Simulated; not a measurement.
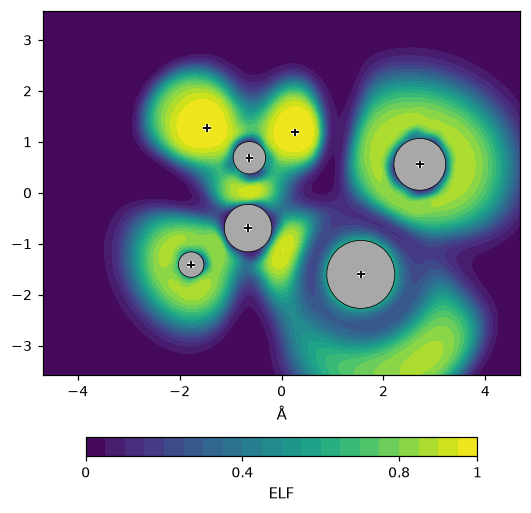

The electron localisation function on a plane through atoms (crosses mark nuclei in the plane; grey discs cover the cores).

These are results of isolated molecule in a Gaussian basis; Kohn-Sham density functional theory, functional PBE0, not measurements.

Candidates:
A. BClFH₂InN (SMILES N[B](F)[In][Cl]) (doublet)
B. ClSi₃ (charge +1)
C. CH₂AlClF (SMILES [CH2+][Al]([F])[Cl]) (charge +1)

Which candidate gave the map?

Answer. Candidate A: BClFH₂InN on the molecular plane, which holds B, Cl, F, In, N and H. B–F (1.33 Å): the ELF peaks at about 0.85 between the atoms, as expected for a polar covalent bond. B–N (1.38 Å): the ELF peaks at about 0.95 between the atoms, as expected for a short, strongly polar bond.

Run times: 3 timed runs behind this (inputs of 4 to 7 atoms) took 4.2 to 8.7 s of wall time each, on 1 to 2 threads of Intel Xeon 6975P-C (Granite Rapids). The hosts were shared, so the times are rough. The program was a development build.
